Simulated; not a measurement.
# Geometry relaxation of Mg₂O (part 1 of 2)

System: Mg₂O (3 atoms in the cell).
Method: DFT, PBEsol, PAW with the program's default frozen-core files, scalar-relativistic, no spin polarisation.

The structure was built on a prototype by a generator; it need not be a known phase. It belongs to a series of runs on one base structure; here: cell and atoms relaxed, PAW files.

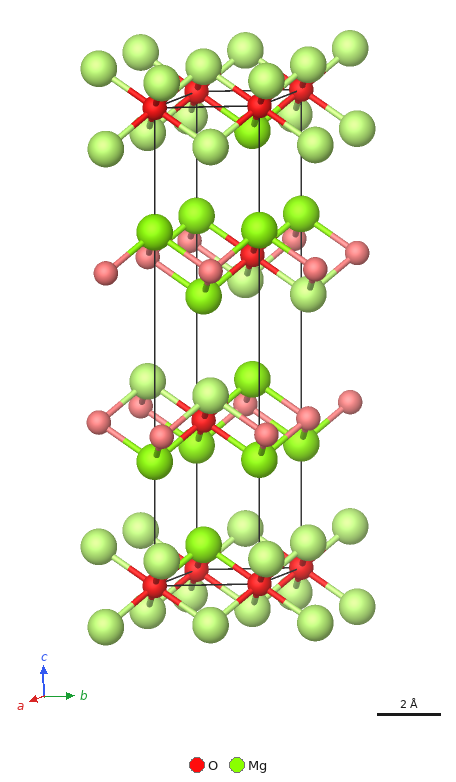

**Figure 1.** The input geometry (ball-and-stick view of the cell 3 times as large as that of the calculation, set on its symmetry axes, seen slightly off an axis; neighbours outside the cell are drawn fainter). An atom can appear more than once, as a periodic image.

The input
```yaml
crystal:
  lattice:
    - [1.6889933449, -0.9751407623, 5.1795795911]
    - [0.0, 1.9502815247, 5.1795795911]
    - [-1.6889933449, -0.9751407623, 5.1795795911]
  atoms:
    - { symbol: O, position: [0.0, 0.0, 0.0] }
    - { symbol: Mg, position: [0.26, 0.26, 0.26] }
    - { symbol: Mg, position: [0.74, 0.74, 0.74] }
kpoints:
  mp_grid: { grid: [12, 12, 12] }
scf:
  occupations: { method: fermi_dirac, width: 0.05 }
hamiltonian:
  xc: pbesol
  pseudopotentials: { kind: paw }
output:
  forces: true
  stress: true
relax:
  f_tol: 0.005
  max_steps: 50
  cell: {}
```

Machine: 1 thread of Arm Neoverse V1, 24 GiB of memory available, shared host.

Run as:
```bash
dft run input.yaml --threads 1 --pin off --max-ram 3072MiB --backend cpu --events-out ev --progress --plain --runs-dir out
```

The program's output
```
basis.fft_grid_basis auto: the FFT boxes are laid along the combinations [[1, 0, -1], [0, 1, -1], [0, 0, 1]] of the cell's own vectors, 3.378, 3.378 and 5.535 Å long. The dense box has 24×24×40 points. Along the cell's own vectors, as sized, it would have 40×40×40, 2.78 times as many. Of the 12 symmetry operations that the crystal satisfies within crystal.symmetry.tolerance (time reversal apart; of a slab, those that keep its plane) the dense box along the cell's own vectors carries 12, and the one as laid loses 8 of those. basis.fft_grid_basis: typed keeps the cell's own vectors: state it where this run's energies or levels are differenced outside the engine with another run's, or held beside a run that keeps those vectors.
Engine: dft, aarch64-unknown-linux-gnu
Pseudopotentials: kind: paw
Pseudopotential: O, paw, valence charge 6, recommended cutoff 420 eV (normal), O.paw
Pseudopotential: Mg, paw, valence charge 10, recommended cutoff 420 eV (normal), Mg.paw
Functional definition: PBEsol
  exchange = pbesol_x
  correlation = pbesol_c
Crystal: 3 atoms, lattice volume = 51.185 Å³
Basis set: ecut = 420 eV, 1025 PW (Γ), FFT grids on a1−a3, a2−a3, a3, exchange–correlation on 48×48×80 points (8 copies of the dense FFT grid, shifted against one another)
Bands: 17, of which v1, the nominal top of the filled ones, is band 13 counted from 1 (12 counted from 0)
Symmetry: 12 space group operations
Space group: R-3m (ITA 166), of the structure as read, at distance tolerance 3.7e-5 Å
k-points: 189 of 1728
Non-local potential: O, projectors of the file, l = 0: 2, l = 1: 2, l = 2: 1
Non-local potential: Mg, projectors of the file, l = 0: 3, l = 1: 2, l = 2: 1
PAW form: soft (Blöchl's): semilocal exchange-correlation on the pseudo side does not see the compensation charge
PAW frozen core: O, regenerated for the run's functional, and the local potential with it (the file was generated under x = pbe(κ = 0.804, μ = 0.2195149727645171), c = pbe(β = 0.06672455060314922))
PAW frozen core: Mg, regenerated for the run's functional, and the local potential with it (the file was generated under x = pbe(κ = 0.804, μ = 0.2195149727645171), c = pbe(β = 0.06672455060314922))
PAW one-centre angular grid: O, 110 points (default); XC on 64 Gauss nodes
PAW one-centre angular grid: Mg, 110 points (default); XC on 64 Gauss nodes
Initial density: superposition of atomic densities (neutral atoms: chi_scale 0, normalization atom), corrected by the library's trained network
Initial wavefunctions: pseudopotential atomic-orbital guess
Functional: x = pbesol(κ = 0.804, μ = 0.12345679012345678), c = pbesol(β = 0.046)
SCF iter   1: F=—  HF=-4386.635839 eV  |F-HF|=—  |Δ(HF+E_count)|=         —  Δρ=1.29e-2  dr2=8.66e-2  ethr=1.77e-3  ⟨swp⟩=5.8  Hψ=15315  notcnv=0
preconditioner: auto → Kerker (q_TF=auto, 2.437 Å⁻¹)  [metal: Δε(μ)=0.011 eV  Ē_g=8.424 eV  σ=0.050 eV  W_gap=0.05  n_scr=16 (ndim 8)  ℏωp=14.7 eV  f_vac=0.000  D(μ)=1.06/eV (n_scr^D=2)]
SCF iter   2: F=—  HF=-4386.616136 eV  |F-HF|=—  |Δ(HF+E_count)|=   1.97e-2  Δρ=3.18e-3  dr2=2.34e-3  ethr=3.33e-4  ⟨swp⟩=2.0  Hψ=6167  notcnv=0
SCF iter   3: F=—  HF=-4386.615765 eV  |F-HF|=—  |Δ(HF+E_count)|=   3.71e-4  Δρ=1.42e-3  dr2=1.02e-3  ethr=8.99e-6  ⟨swp⟩=2.0  Hψ=3897  notcnv=0
SCF iter   4: F=—  HF=-4386.615615 eV  |F-HF|=—  |Δ(HF+E_count)|=   1.50e-4  Δρ=4.32e-4  dr2=1.65e-4  ethr=3.94e-6  ⟨swp⟩=1.3  Hψ=3276  notcnv=0
SCF iter   5: F=—  HF=-4386.615574 eV  |F-HF|=—  |Δ(HF+E_count)|=   4.14e-5  Δρ=9.90e-5  dr2=1.51e-5  ethr=6.34e-7  ⟨swp⟩=2.1  Hψ=4116  notcnv=0
SCF iter   6: F=—  HF=-4386.615565 eV  |F-HF|=—  |Δ(HF+E_count)|=   8.67e-6  Δρ=3.01e-5  dr2=8.94e-7  ethr=5.81e-8  ⟨swp⟩=2.0  Hψ=3449  notcnv=0
SCF iter   7: F=-4386.615565 eV  HF=-4386.615565 eV  |F-HF|=4.42e-8  |Δ(HF+E_count)|=   2.11e-7  Δρ=8.84e-6  dr2=6.42e-8  ethr=3.85e-10  ⟨swp⟩=5.0  Hψ=11678  notcnv=0
SCF 1 converged in 7 iterations: F = -4386.615565 eV  dr2 = 6.42e-8
  greatest PAW one-centre occupation: 1.000 electrons in one spin orbital (limit 2), on the Mg atom at site 2 (counted from 0), in its partial waves of l = 0
relax step   1: F+E_penalty+E_count = -4386.61556468 eV  Δ(F+E_penalty+E_count) = +0.000e0 eV  max|allowed force component| = 7.605e-1 eV/Å  Δτ_max = 0.0000 Å  P = -9.261 GPa  Ω = 51.185 Å³  (7 SCF iters, dr2 threshold 1.00e-7 eV, accepted)
Crystal: 3 atoms, lattice volume = 45.464 Å³
Basis set: ecut = 420 eV, 899 PW (Γ), FFT grids on a1−a3, a2−a3, a3, exchange–correlation on 48×48×80 points (8 copies of the dense FFT grid, shifted against one another)
Initial density: handed on by an earlier stage of this run
Initial wavefunctions: those handed on with the density
iter 1 solved again at ethr=6.53e-4 eV; its pass at ethr=3.10e-3 eV (dr2=1.70e-1 eV) is discarded
SCF iter   1: F=—  HF=-4387.121802 eV  |F-HF|=—  |Δ(HF+E_count)|=         —  Δρ=1.84e-2  dr2=1.70e-1  ethr=6.53e-4  ⟨swp⟩=1.0  Hψ=19823  notcnv=0
preconditioner: auto → Kerker (q_TF=auto, 2.486 Å⁻¹)  [metal: Δε(μ)=0.065 eV  Ē_g=8.815 eV  σ=0.050 eV  W_gap=0.31  n_scr=16 (ndim 8)  ℏωp=15.6 eV  f_vac=0.000  D(μ)=0.28/eV (n_scr^D=0)]
SCF iter   2: F=—  HF=-4387.093722 eV  |F-HF|=—  |Δ(HF+E_count)|=   2.81e-2  Δρ=9.72e-3  dr2=6.65e-2  ethr=6.53e-4  ⟨swp⟩=2.0  Hψ=3950  notcnv=0
SCF iter   3: F=—  HF=-4387.077874 eV  |F-HF|=—  |Δ(HF+E_count)|=   1.58e-2  Δρ=4.25e-3  dr2=2.41e-2  ethr=2.56e-4  ⟨swp⟩=2.5  Hψ=5646  notcnv=0
SCF iter   4: F=—  HF=-4387.071022 eV  |F-HF|=—  |Δ(HF+E_count)|=   6.85e-3  Δρ=2.00e-3  dr2=3.46e-3  ethr=9.26e-5  ⟨swp⟩=2.1  Hψ=4561  notcnv=0
SCF iter   5: F=—  HF=-4387.069892 eV  |F-HF|=—  |Δ(HF+E_count)|=   1.13e-3  Δρ=4.94e-4  dr2=2.40e-4  ethr=1.33e-5  ⟨swp⟩=1.7  Hψ=3966  notcnv=0
SCF iter   6: F=—  HF=-4387.069837 eV  |F-HF|=—  |Δ(HF+E_count)|=   5.50e-5  Δρ=1.94e-4  dr2=1.90e-5  ethr=9.24e-7  ⟨swp⟩=2.4  Hψ=5968  notcnv=0
SCF iter   7: F=—  HF=-4387.069836 eV  |F-HF|=—  |Δ(HF+E_count)|=   1.70e-6  Δρ=4.61e-5  dr2=1.31e-6  ethr=7.31e-8  ⟨swp⟩=2.7  Hψ=5664  notcnv=0
SCF iter   8: F=-4387.069836 eV  HF=-4387.069836 eV  |F-HF|=1.57e-10  |Δ(HF+E_count)|=   9.34e-8  Δρ=9.00e-6  dr2=3.81e-8  ethr=1.15e-9  ⟨swp⟩=4.0  Hψ=11084  notcnv=0
SCF 2 converged in 8 iterations: F = -4387.069836 eV  dr2 = 3.81e-8
relax step   2: F+E_penalty+E_count = -4387.06983565 eV  Δ(F+E_penalty+E_count) = -4.543e-1 eV  max|allowed force component| = 3.789e-1 eV/Å  Δτ_max = 0.1458 Å  P = -7.951 GPa  Ω = 45.464 Å³  energy of the carried Pulay correction = +9.626e-3 eV  (8 SCF iters, dr2 threshold 3.00e-7 eV, accepted)
Crystal: 3 atoms, lattice volume = 40.553 Å³
Basis set: ecut = 420 eV, 791 PW (Γ), FFT grids on a1−a3, a2−a3, a3, exchange–correlation on 48×48×80 points (8 copies of the dense FFT grid, shifted against one another)
iter 1 solved again at ethr=8.76e-5 eV; its pass at ethr=3.10e-3 eV (dr2=2.28e-2 eV) is discarded
SCF iter   1: F=—  HF=-4387.243970 eV  |F-HF|=—  |Δ(HF+E_count)|=         —  Δρ=5.00e-3  dr2=2.26e-2  ethr=8.76e-5  ⟨swp⟩=1.0  Hψ=19513  notcnv=0
preconditioner: auto → Kerker (q_TF=auto, 2.533 Å⁻¹)  [metal: Δε(μ)=0.064 eV  Ē_g=9.814 eV  σ=0.050 eV  W_gap=0.30  n_scr=16 (ndim 8)  ℏωp=16.5 eV  f_vac=0.000  D(μ)=0.31/eV (n_scr^D=0)]
SCF iter   2: F=—  HF=-4387.240715 eV  |F-HF|=—  |Δ(HF+E_count)|=   3.25e-3  Δρ=3.50e-3  dr2=1.42e-2  ethr=8.68e-5  ⟨swp⟩=1.1  Hψ=3229  notcnv=0
SCF iter   3: F=—  HF=-4387.236558 eV  |F-HF|=—  |Δ(HF+E_count)|=   4.16e-3  Δρ=1.21e-3  dr2=2.54e-3  ethr=5.45e-5  ⟨swp⟩=2.0  Hψ=4047  notcnv=0
SCF iter   4: F=—  HF=-4387.235629 eV  |F-HF|=—  |Δ(HF+E_count)|=   9.28e-4  Δρ=6.58e-4  dr2=2.31e-4  ethr=9.75e-6  ⟨swp⟩=2.0  Hψ=3631  notcnv=0
SCF iter   5: F=—  HF=-4387.235577 eV  |F-HF|=—  |Δ(HF+E_count)|=   5.16e-5  Δρ=4.19e-4  dr2=7.66e-5  ethr=8.88e-7  ⟨swp⟩=2.0  Hψ=4854  notcnv=0
SCF iter   6: F=—  HF=-4387.235561 eV  |F-HF|=—  |Δ(HF+E_count)|=   1.62e-5  Δρ=1.25e-4  dr2=5.98e-6  ethr=2.95e-7  ⟨swp⟩=2.0  Hψ=4074  notcnv=0
SCF iter   7: F=-4387.235560 eV  HF=-4387.235560 eV  |F-HF|=1.43e-9  |Δ(HF+E_count)|=   8.24e-7  Δρ=1.54e-5  dr2=8.87e-8  ethr=1.15e-9  ⟨swp⟩=3.6  Hψ=12936  notcnv=0
SCF 3 converged in 7 iterations: F = -4387.235560 eV  dr2 = 8.87e-8
relax step   3: F+E_penalty+E_count = -4387.23556045 eV  Δ(F+E_penalty+E_count) = -1.657e-1 eV  max|allowed force component| = 1.383e-2 eV/Å  Δτ_max = 0.0075 Å  P = -0.245 GPa  Ω = 40.553 Å³  energy of the carried Pulay correction = +1.885e-2 eV  (7 SCF iters, dr2 threshold 3.00e-7 eV, accepted)
Crystal: 3 atoms, lattice volume = 40.213 Å³
iter 1 solved again at ethr=3.44e-6 eV; its pass at ethr=3.10e-3 eV (dr2=8.94e-4 eV) is discarded
SCF iter   1: F=—  HF=-4387.237075 eV  |F-HF|=—  |Δ(HF+E_count)|=         —  Δρ=1.20e-3  dr2=8.21e-4  ethr=3.44e-6  ⟨swp⟩=1.6  Hψ=19823  notcnv=0
preconditioner: auto → Kerker (q_TF=auto, 2.537 Å⁻¹)  [metal: Δε(μ)=0.020 eV  Ē_g=9.922 eV  σ=0.050 eV  W_gap=0.10  n_scr=16 (ndim 8)  ℏωp=16.6 eV  f_vac=0.000  D(μ)=0.29/eV (n_scr^D=0)]
SCF iter   2: F=—  HF=-4387.236962 eV  |F-HF|=—  |Δ(HF+E_count)|=   1.13e-4  Δρ=6.72e-4  dr2=3.72e-4  ethr=3.16e-6  ⟨swp⟩=1.0  Hψ=3213  notcnv=0
SCF iter   3: F=—  HF=-4387.236872 eV  |F-HF|=—  |Δ(HF+E_count)|=   8.96e-5  Δρ=3.51e-4  dr2=1.42e-4  ethr=1.43e-6  ⟨swp⟩=1.9  Hψ=4300  notcnv=0
SCF iter   4: F=—  HF=-4387.236829 eV  |F-HF|=—  |Δ(HF+E_count)|=   4.34e-5  Δρ=1.63e-4  dr2=1.64e-5  ethr=5.45e-7  ⟨swp⟩=2.1  Hψ=3895  notcnv=0
SCF iter   5: F=—  HF=-4387.236824 eV  |F-HF|=—  |Δ(HF+E_count)|=   5.23e-6  Δρ=3.09e-5  dr2=4.94e-7  ethr=6.33e-8  ⟨swp⟩=2.2  Hψ=3974  notcnv=0
SCF iter   6: F=-4387.236824 eV  HF=-4387.236824 eV  |F-HF|=8.75e-9  |Δ(HF+E_count)|=   5.44e-8  Δρ=9.94e-6  dr2=3.51e-8  ethr=1.15e-9  ⟨swp⟩=4.4  Hψ=10761  notcnv=0
SCF 4 converged in 6 iterations: F = -4387.236824 eV  dr2 = 3.51e-8
relax step   4: F+E_penalty+E_count = -4387.23682370 eV  Δ(F+E_penalty+E_count) = -1.263e-3 eV  max|allowed force component| = 3.386e-2 eV/Å  Δτ_max = 0.0080 Å  P = +0.258 GPa  Ω = 40.213 Å³  energy of the carried Pulay correction = +1.953e-2 eV  (6 SCF iters, dr2 threshold 3.00e-7 eV, accepted)
Crystal: 3 atoms, lattice volume = 40.407 Å³
Basis set: ecut = 420 eV, 803 PW (Γ), FFT grids on a1−a3, a2−a3, a3, exchange–correlation on 48×48×80 points (8 copies of the dense FFT grid, shifted against one another)
iter 1 solved again at ethr=9.36e-7 eV; its pass at ethr=3.10e-3 eV (dr2=2.43e-4 eV) is discarded
SCF iter   1: F=—  HF=-4387.237337 eV  |F-HF|=—  |Δ(HF+E_count)|=         —  Δρ=6.78e-4  dr2=2.50e-4  ethr=9.36e-7  ⟨swp⟩=2.1  Hψ=18826  notcnv=0
preconditioner: auto → Kerker (q_TF=auto, 2.535 Å⁻¹)  [metal: Δε(μ)=0.025 eV  Ē_g=9.931 eV  σ=0.050 eV  W_gap=0.12  n_scr=16 (ndim 8)  ℏωp=16.5 eV  f_vac=0.000  D(μ)=0.34/eV (n_scr^D=0)]
SCF iter   2: F=—  HF=-4387.237304 eV  |F-HF|=—  |Δ(HF+E_count)|=   3.36e-5  Δρ=3.73e-4  dr2=1.07e-4  ethr=9.36e-7  ⟨swp⟩=1.0  Hψ=3213  notcnv=0
SCF iter   3: F=—  HF=-4387.237278 eV  |F-HF|=—  |Δ(HF+E_count)|=   2.61e-5  Δρ=1.95e-4  dr2=4.15e-5  ethr=4.11e-7  ⟨swp⟩=2.3  Hψ=4616  notcnv=0
SCF iter   4: F=—  HF=-4387.237265 eV  |F-HF|=—  |Δ(HF+E_count)|=   1.29e-5  Δρ=8.65e-5  dr2=5.27e-6  ethr=1.60e-7  ⟨swp⟩=2.1  Hψ=3871  notcnv=0
SCF iter   5: F=-4387.237263 eV  HF=-4387.237263 eV  |F-HF|=4.17e-8  |Δ(HF+E_count)|=   1.72e-6  Δρ=1.73e-5  dr2=1.56e-7  ethr=1.15e-9  ⟨swp⟩=3.5  Hψ=12641  notcnv=0
SCF 5 converged in 5 iterations: F = -4387.237263 eV  dr2 = 1.56e-7
relax step   5: F+E_penalty+E_count = -4387.23726288 eV  Δ(F+E_penalty+E_count) = -4.392e-4 eV  max|allowed force component| = 9.660e-3 eV/Å  Δτ_max = 0.0050 Å  P = -0.021 GPa  Ω = 40.407 Å³  energy of the carried Pulay correction = +1.914e-2 eV  (5 SCF iters, dr2 threshold 3.00e-7 eV, accepted)
Crystal: 3 atoms, lattice volume = 40.385 Å³
iter 1 solved again at ethr=1.25e-8 eV; its pass at ethr=3.10e-3 eV (dr2=3.25e-6 eV) is discarded
SCF iter   1: F=—  HF=-4387.237312 eV  |F-HF|=—  |Δ(HF+E_count)|=         —  Δρ=9.98e-5  dr2=3.18e-6  ethr=1.25e-8  ⟨swp⟩=2.7  Hψ=17980  notcnv=0
preconditioner: auto → Kerker (q_TF=auto, 2.535 Å⁻¹)  [metal: Δε(μ)=0.021 eV  Ē_g=9.922 eV  σ=0.050 eV  W_gap=0.11  n_scr=16 (ndim 8)  ℏωp=16.5 eV  f_vac=0.000  D(μ)=0.33/eV (n_scr^D=0)]
SCF iter   2: F=—  HF=-4387.237315 eV  |F-HF|=—  |Δ(HF+E_count)|=   2.81e-6  Δρ=5.42e-5  dr2=1.13e-6  ethr=1.22e-8  ⟨swp⟩=1.0  Hψ=3213  notcnv=0
SCF iter   3: F=—  HF=-4387.237315 eV  |F-HF|=—  |Δ(HF+E_count)|=   1.84e-7  Δρ=1.91e-5  dr2=2.69e-7  ethr=4.36e-9  ⟨swp⟩=2.1  Hψ=5283  notcnv=0
SCF iter   4: F=—  HF=-4387.237315 eV  |F-HF|=—  |Δ(HF+E_count)|=   6.24e-8  Δρ=7.04e-6  dr2=4.03e-8  ethr=1.03e-9  ⟨swp⟩=2.4  Hψ=4484  notcnv=0
SCF iter   5: F=-4387.237315 eV  HF=-4387.237315 eV  |F-HF|=3.98e-9  |Δ(HF+E_count)|=   1.29e-8  Δρ=2.21e-6  dr2=5.46e-9  ethr=2.24e-11  ⟨swp⟩=3.0  Hψ=12332  notcnv=0
SCF 6 converged in 5 iterations: F = -4387.237315 eV  dr2 = 5.46e-9
relax step   6: F+E_penalty+E_count = -4387.23731456 eV  Δ(F+E_penalty+E_count) = -5.168e-5 eV  max|allowed force component| = 4.127e-4 eV/Å  Δτ_max = 0.0007 Å  P = +0.002 GPa  Ω = 40.385 Å³  energy of the carried Pulay correction = +1.918e-2 eV  (5 SCF iters, dr2 threshold 5.83e-9 eV, accepted)
Basis set: ecut = 420 eV, 803 PW (Γ), FFT grids on a1−a3, a2−a3, a3, exchange–correlation on 48×48×72 points (8 copies of the dense FFT grid, shifted against one another)
Initial wavefunctions: pseudopotential atomic-orbital guess (no wavefunctions were taken with the density)
iter 1 solved again at ethr=1.05e-7 eV; its pass at ethr=3.10e-3 eV (dr2=2.73e-5 eV) is discarded
SCF iter   1: F=—  HF=-4387.231157 eV  |F-HF|=—  |Δ(HF+E_count)|=         —  Δρ=6.61e-4  dr2=2.36e-5  ethr=1.05e-7  ⟨swp⟩=2.3  Hψ=22812  notcnv=0
preconditioner: auto → Kerker (q_TF=auto, 2.535 Å⁻¹)  [metal: Δε(μ)=0.022 eV  Ē_g=9.923 eV  σ=0.050 eV  W_gap=0.11  n_scr=16 (ndim 8)  ℏωp=16.5 eV  f_vac=0.000  D(μ)=0.33/eV (n_scr^D=0)]
SCF iter   2: F=—  HF=-4387.231157 eV  |F-HF|=—  |Δ(HF+E_count)|=   1.21e-7  Δρ=3.26e-4  dr2=6.71e-6  ethr=9.06e-8  ⟨swp⟩=2.0  Hψ=4060  notcnv=0
SCF iter   3: F=—  HF=-4387.231165 eV  |F-HF|=—  |Δ(HF+E_count)|=   8.41e-6  Δρ=1.06e-4  dr2=5.62e-7  ethr=2.58e-8  ⟨swp⟩=2.0  Hψ=3620  notcnv=0
SCF iter   4: F=—  HF=-4387.231166 eV  |F-HF|=—  |Δ(HF+E_count)|=   9.20e-7  Δρ=4.02e-6  dr2=4.89e-9  ethr=2.16e-9  ⟨swp⟩=2.0  Hψ=4034  notcnv=0
SCF iter   5: F=—  HF=-4387.231166 eV  |F-HF|=—  |Δ(HF+E_count)|=  6.36e-10  Δρ=9.07e-7  dr2=9.56e-10  ethr=1.88e-11  ⟨swp⟩=2.0  Hψ=4086  notcnv=0
SCF iter   6: F=—  HF=-4387.231166 eV  |F-HF|=—  |Δ(HF+E_count)|=  2.65e-10  Δρ=3.84e-7  dr2=1.58e-10  ethr=3.68e-12  ⟨swp⟩=2.2  Hψ=4295  notcnv=0
SCF iter   7: F=-4387.231166 eV  HF=-4387.231166 eV  |F-HF|=7.28e-12  |Δ(HF+E_count)|=  5.09e-11  Δρ=1.40e-7  dr2=1.39e-11  ethr=1.00e-12  ⟨swp⟩=5.9  Hψ=13100  notcnv=0
SCF 7 converged in 7 iterations: F = -4387.231166 eV  dr2 = 1.39e-11
```

The run behind this (3 atoms in its input) took 56 s (wall time) on one thread of Arm Neoverse V1. The machine was shared with other jobs. The program was a development build.
